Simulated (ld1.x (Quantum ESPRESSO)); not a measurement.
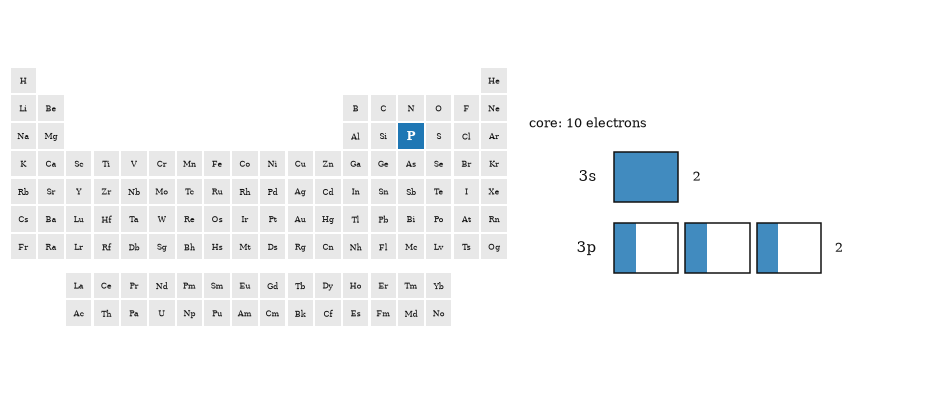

Fig. 1: Left, the place of phosphorus in the periodic table; right, the valence shells of the reference configuration: a box for each of the 2l + 1 orbitals, shaded by the share of the shell that is filled, with the electron count at the right.

Pseudopotential generation: P (part 1 of 2)

Phosphorus (P, Z = 15), core [Ne], reference valence 3s2 3p2 (an ion of charge +1), valence charge 5. Computed at this level: ultrasoft potential, PBE, non-relativistic, made with ld1.x (Quantum ESPRESSO) 7.5.

## Input file
```
 &input
   title='P', zed=15., rel=0, dft='PBE', iswitch=3,
   config='[Ne] 3s2 3p2 3d-2',
   nld=3, rlderiv=1.65, eminld=-4.0, emaxld=5.0, deld=0.02
 /
 &inputp
   pseudotype=3, tm=.true., lloc=-1, rcloc=1.40,
   nlcc=.true., rcore=1.20,
   which_augfun='PSQ', rmatch_augfun_nc=.true.,
   file_pseudopw='P.UPF', file_wfcaegen='ae.wfc', file_wfcncgen='nc.wfc', file_beta='beta', file_chi='chi', file_wfcusgen='us.wfc'
 /
6
3S  1  0   2.00   0.00  1.15  1.45  0.0
3S  1  0   0.00  -0.85  1.15  1.45  0.0
3P  2  1   2.00   0.00  1.20  1.45  0.0
3P  2  1   0.00  -0.74  1.20  1.45  0.0
3D  3  2  -2.00   0.45  1.25  1.50  0.0
3D  3  2  -2.00   0.90  1.25  1.50  0.0
 &test
   configts(1)='3s2 3p2'
 /
```

## Input of the test run
```
 &input
   title='P', zed=15., rel=0, dft='PBE', iswitch=2,
   config='[Ne] 3s2 3p2 3d-2'
 /
 &test
   file_pseudo='P.UPF', nconf=8,
   configts(1)='3s2 3p2',
   configts(2)='3s2 3p3',
   configts(3)='3s2 3p1',
   configts(4)='3s2 3p0',
   configts(5)='3s1 3p3',
   configts(6)='3s0 3p5',
   configts(7)='3s2 3p2.5',
   configts(8)='3s1 3p4'
 /
```

Command:
```bash
ld1.x < P.in > P.out
```

## Log
```
     Program LD1 v.7.5
     --------------------------- All-electron run ----------------------------

     P

     atomic number is 15.00
     dft =PBE   lsd =0 sic =0 latt =0  beta=0.20 tr2=1.0E-14
     Exchange-correlation= PBE
                           (   1   4   3   4   0   0   0)
     mesh =1147 r(mesh) = 101.18493 a.u. xmin = -7.00 dx = 0.01250
     1 Ry =  13.60569312 eV

     n l     nl                  e(Ry)          e(Ha)          e(eV)
     1 0     1S 1( 2.00)      -153.5134       -76.7567     -2088.6556
     2 0     2S 1( 2.00)       -13.5013        -6.7507      -183.6950
     2 1     2P 1( 6.00)        -9.9343        -4.9671      -135.1627
     3 0     3S 1( 2.00)        -1.7056        -0.8528       -23.2057
     3 1     3P 1( 2.00)        -1.0457        -0.5228       -14.2270

     final scf error:  7.1E-15 reached in  23 iterations

     Etot =    -681.379515 Ry,    -340.689758 Ha,   -9270.640584 eV

     Ekin =     680.474704 Ry,     340.237352 Ha,    9258.330000 eV
     Encl =   -1611.993783 Ry,    -805.996892 Ha,  -21932.292734 eV
     Eh   =     295.435673 Ry,     147.717837 Ha,    4019.607109 eV
     Exc  =     -45.296109 Ry,     -22.648055 Ha,    -616.284959 eV

     normalization and overlap integrals

     s(1S/1S) =  1.000000  <r> =   0.1040  <r2> =    0.0145  r(max) =   0.0684
     s(2S/2S) =  1.000000  <r> =   0.5215  <r2> =    0.3242  r(max) =   0.4187
     s(2P/2P) =  1.000000  <r> =   0.4855  <r2> =    0.2958  r(max) =   0.3559
     s(3S/3S) =  1.000000  <r> =   1.8252  <r2> =    3.8435  r(max) =   1.5557
     s(3P/3P) =  1.000000  <r> =   2.1372  <r2> =    5.3681  r(max) =   1.7629

     ------------------------ End of All-electron run ------------------------

     --------------------- Generating US pseudopotential ---------------------

      Generating local potential from pseudized AE potential:
      Matching radius rcloc =   1.4000

      Local pseudo, rcloc= 1.408 Estimated cut-off energy=    11.75 Ry

      Computing core charge for nlcc:

       r > 1.21 : true rho core
       r < 1.21 : rho core = a sin(br)/r    a=   1.21  b=   2.29

      Integrated core pseudo-charge :   0.77
      Wfc-us  3S rcutus= 1.443  Estimated cut-off energy=    20.76 Ry
      Wfc-us  3S rcutus= 1.443  Estimated cut-off energy=    21.96 Ry
      Wfc-us  3P rcutus= 1.443  Estimated cut-off energy=    34.62 Ry
      Wfc-us  3P rcutus= 1.443  Estimated cut-off energy=    35.03 Ry
      Wfc-us  3D rcutus= 1.517  Estimated cut-off energy=    47.55 Ry
      Wfc-us  3D rcutus= 1.517  Estimated cut-off energy=    48.36 Ry

     Q pseudized with Bessel functions
     Expected ecutrho=     243.2002 due to l1=  2   l2=  2

     ------------------- End of pseudopotential generation -------------------

     --------------------------- All-electron run ----------------------------

     P

     atomic number is 15.00
     dft =PBE   lsd =0 sic =0 latt =0  beta=0.20 tr2=1.0E-14
     Exchange-correlation= PBE
                           (   1   4   3   4   0   0   0)
     mesh =1147 r(mesh) = 101.18493 a.u. xmin = -7.00 dx = 0.01250
     1 Ry =  13.60569312 eV

     n l     nl                  e(Ry)          e(Ha)          e(eV)
     1 0     1S 1( 2.00)      -153.5134       -76.7567     -2088.6556
     2 0     2S 1( 2.00)       -13.5013        -6.7507      -183.6950
     2 1     2P 1( 6.00)        -9.9343        -4.9671      -135.1627
     3 0     3S 1( 2.00)        -1.7056        -0.8528       -23.2057
     3 1     3P 1( 2.00)        -1.0457        -0.5228       -14.2270

     final scf error:  7.1E-15 reached in  23 iterations

     Etot =    -681.379515 Ry,    -340.689758 Ha,   -9270.640584 eV

     Ekin =     680.474704 Ry,     340.237352 Ha,    9258.330000 eV
     Encl =   -1611.993783 Ry,    -805.996892 Ha,  -21932.292734 eV
     Eh   =     295.435673 Ry,     147.717837 Ha,    4019.607109 eV
     Exc  =     -45.296109 Ry,     -22.648055 Ha,    -616.284959 eV

     normalization and overlap integrals

     s(1S/1S) =  1.000000  <r> =   0.1040  <r2> =    0.0145  r(max) =   0.0684
     s(2S/2S) =  1.000000  <r> =   0.5215  <r2> =    0.3242  r(max) =   0.4187
     s(2P/2P) =  1.000000  <r> =   0.4855  <r2> =    0.2958  r(max) =   0.3559
     s(3S/3S) =  1.000000  <r> =   1.8252  <r2> =    3.8435  r(max) =   1.5557
     s(3P/3P) =  1.000000  <r> =   2.1372  <r2> =    5.3681  r(max) =   1.7629

     ------------------------ End of All-electron run ------------------------

     Computing logarithmic derivative in   1.64579
     Computing logarithmic derivative in   1.64579
     Computing the partial wave expansion
     R is outside the sphere for l=    0 j= 0.00
     R is outside the sphere for l=    0 j= 0.00
     R is outside the sphere for l=    1 j= 0.00
     R is outside the sphere for l=    1 j= 0.00
     R is outside the sphere for l=    2 j= 0.00
     R is outside the sphere for l=    2 j= 0.00

     ---------------------- Testing the pseudopotential ----------------------

     P

     atomic number is 15.00   valence charge is  5.00
     dft =PBE   lsd =0 sic =0 latt =0  beta=0.20 tr2=1.0E-14
     mesh =1147 r(mesh) = 101.18493 xmin = -7.00 dx = 0.01250

     n l     nl             e AE (Ry)        e PS (Ry)    De AE-PS (Ry)
     1 0     3S   1( 2.00)       -1.70559       -1.70559        0.00000
     2 1     3P   1( 2.00)       -1.04566       -1.04566        0.00000

     eps = 3.6E-25  iter =  1

     Etot =    -681.379515 Ry,    -340.689758 Ha,   -9270.640584 eV
     Etotps =   -12.773846 Ry,      -6.386923 Ha,    -173.797027 eV

     Ekin =       3.927036 Ry,       1.963518 Ha,      53.430043 eV
     Encl =     -23.428681 Ry,     -11.714341 Ha,    -318.763450 eV
     Ehrt =       7.295577 Ry,       3.647788 Ha,      99.261377 eV
     Ecxc =      -3.293413 Ry,      -1.646707 Ha,     -44.809170 eV
     (Ecc =      -0.625686 Ry,      -0.312843 Ha,      -8.512894 eV)
     Epseu=       2.725636 Ry,       1.362818 Ha,      37.084172 eV

     ---------------------- End of pseudopotential test ----------------------
```

## Output of the test run (extracts)
```
     ---------------------- Testing the pseudopotential ----------------------

     P

     atomic number is 15.00   valence charge is  5.00
     dft =PBE   lsd =0 sic =0 latt =0  beta=0.20 tr2=1.0E-14
     mesh =1147 r(mesh) = 101.18493 xmin = -7.00 dx = 0.01250

     n l     nl             e AE (Ry)        e PS (Ry)    De AE-PS (Ry)
     1 0     3S   1( 2.00)       -1.70559       -1.70559       -0.00000
     2 1     3P   1( 2.00)       -1.04566       -1.04566       -0.00000

     eps = 2.6E-19  iter =  1

     Etot =    -681.379515 Ry,    -340.689758 Ha,   -9270.640584 eV
     Etotps =   -12.773846 Ry,      -6.386923 Ha,    -173.797027 eV

     Ekin =       3.927036 Ry,       1.963518 Ha,      53.430043 eV
     Encl =     -23.428681 Ry,     -11.714341 Ha,    -318.763450 eV
     Ehrt =       7.295577 Ry,       3.647788 Ha,      99.261377 eV
     Ecxc =      -3.293413 Ry,      -1.646707 Ha,     -44.809170 eV
     (Ecc =      -0.625686 Ry,      -0.312843 Ha,      -8.512894 eV)
     Epseu=       2.725636 Ry,       1.362818 Ha,      37.084172 eV

     ---------------------- End of pseudopotential test ----------------------

     ---------------------- Testing the pseudopotential ----------------------

     P

     atomic number is 15.00   valence charge is  5.00
     dft =PBE   lsd =0 sic =0 latt =0  beta=0.20 tr2=1.0E-14
     mesh =1147 r(mesh) = 101.18493 xmin = -7.00 dx = 0.01250

     n l     nl             e AE (Ry)        e PS (Ry)    De AE-PS (Ry)
     1 0     3S   1( 2.00)       -1.02128       -1.02112       -0.00016
     2 1     3P   1( 3.00)       -0.40553       -0.40556        0.00002

     eps = 1.2E-15  iter =  7

     Etot =    -682.095522 Ry,    -341.047761 Ha,   -9280.382358 eV
     Etotps =   -13.489865 Ry,      -6.744932 Ha,    -183.538960 eV
     dEtot_ae =      -0.716007 Ry
     dEtot_ps =      -0.716019 Ry,   Delta E=       0.000012 Ry

     Ekin =       4.467964 Ry,       2.233982 Ha,      60.789748 eV
     Encl =     -27.311447 Ry,     -13.655724 Ha,    -371.591172 eV
     Ehrt =      10.415280 Ry,       5.207640 Ha,     141.707110 eV
     Ecxc =      -3.834280 Ry,      -1.917140 Ha,     -52.168042 eV
     (Ecc =      -0.625686 Ry,      -0.312843 Ha,      -8.512894 eV)
     Epseu=       2.772618 Ry,       1.386309 Ha,      37.723396 eV

     ---------------------- End of pseudopotential test ----------------------

     ---------------------- Testing the pseudopotential ----------------------

     P

     atomic number is 15.00   valence charge is  5.00
     dft =PBE   lsd =0 sic =0 latt =0  beta=0.20 tr2=1.0E-14
     mesh =1147 r(mesh) = 101.18493 xmin = -7.00 dx = 0.01250

     n l     nl             e AE (Ry)        e PS (Ry)    De AE-PS (Ry)
     1 0     3S   1( 2.00)       -2.48884       -2.48921        0.00037
     2 1     3P   1( 1.00)       -1.78494       -1.78489       -0.00005

     eps = 7.2E-15  iter =  7

     Etot =    -679.971336 Ry,    -339.985668 Ha,   -9251.481330 eV
     Etotps =   -11.365685 Ry,      -5.682842 Ha,    -154.638017 eV
     dEtot_ae =       1.408179 Ry
     dEtot_ps =       1.408161 Ry,   Delta E=       0.000018 Ry

     Ekin =       3.021175 Ry,       1.510587 Ha,      41.105175 eV
     Encl =     -18.738732 Ry,      -9.369366 Ha,    -254.953433 eV
     Ehrt =       4.445917 Ry,       2.222959 Ha,      60.489786 eV
     Ecxc =      -2.664111 Ry,      -1.332056 Ha,     -36.247079 eV
     (Ecc =      -0.625686 Ry,      -0.312843 Ha,      -8.512894 eV)
     Epseu=       2.570066 Ry,       1.285033 Ha,      34.967534 eV

     ---------------------- End of pseudopotential test ----------------------

     ---------------------- Testing the pseudopotential ----------------------

     P

     atomic number is 15.00   valence charge is  5.00
     dft =PBE   lsd =0 sic =0 latt =0  beta=0.20 tr2=1.0E-14
     mesh =1147 r(mesh) = 101.18493 xmin = -7.00 dx = 0.01250

     n l     nl             e AE (Ry)        e PS (Ry)    De AE-PS (Ry)
     1 0     3S   1( 2.00)       -3.34445       -3.34492        0.00048
     2 1     3P   1( 0.00)       -2.59869       -2.59816       -0.00053

     eps = 1.9E-15  iter =  9

     Etot =    -677.784790 Ry,    -338.892395 Ha,   -9221.731854 eV
     Etotps =    -9.179337 Ry,      -4.589669 Ha,    -124.891245 eV
     dEtot_ae =       3.594725 Ry
     dEtot_ps =       3.594509 Ry,   Delta E=       0.000217 Ry

     Ekin =       1.739877 Ry,       0.869939 Ha,      23.672236 eV
     Encl =     -13.353081 Ry,      -6.676541 Ha,    -181.677923 eV
     Ehrt =       2.146364 Ry,       1.073182 Ha,      29.202775 eV
     Ecxc =      -1.991274 Ry,      -0.995637 Ha,     -27.092665 eV
     (Ecc =      -0.625686 Ry,      -0.312843 Ha,      -8.512894 eV)
     Epseu=       2.278776 Ry,       1.139388 Ha,      31.004332 eV

     ---------------------- End of pseudopotential test ----------------------

     ---------------------- Testing the pseudopotential ----------------------

     P

     atomic number is 15.00   valence charge is  5.00
     dft =PBE   lsd =0 sic =0 latt =0  beta=0.20 tr2=1.0E-14
     mesh =1147 r(mesh) = 101.18493 xmin = -7.00 dx = 0.01250

     n l     nl             e AE (Ry)        e PS (Ry)    De AE-PS (Ry)
     1 0     3S   1( 1.00)       -1.75543       -1.75569        0.00025
     2 1     3P   1( 3.00)       -1.08876       -1.08903        0.00026

     eps = 1.5E-17  iter =  7

     Etot =    -680.716156 Ry,    -340.358078 Ha,   -9261.615121 eV
     Etotps =   -12.110481 Ry,      -6.055240 Ha,    -164.771482 eV
     dEtot_ae =       0.663359 Ry
     dEtot_ps =       0.663365 Ry,   Delta E=      -0.000006 Ry

     Ekin =       4.565867 Ry,       2.282934 Ha,      62.121789 eV
     Encl =     -22.882649 Ry,     -11.441324 Ha,    -311.334297 eV
     Ehrt =       7.096309 Ry,       3.548155 Ha,      96.550206 eV
     Ecxc =      -3.212841 Ry,      -1.606421 Ha,     -43.712934 eV
     (Ecc =      -0.625686 Ry,      -0.312843 Ha,      -8.512894 eV)
     Epseu=       2.322833 Ry,       1.161417 Ha,      31.603754 eV

     ---------------------- End of pseudopotential test ----------------------
```

(Continued in part 2.) Outcome of the run: generated.

Run time: the calculation behind this took 0.79 s of wall time on one thread (processor not recorded).
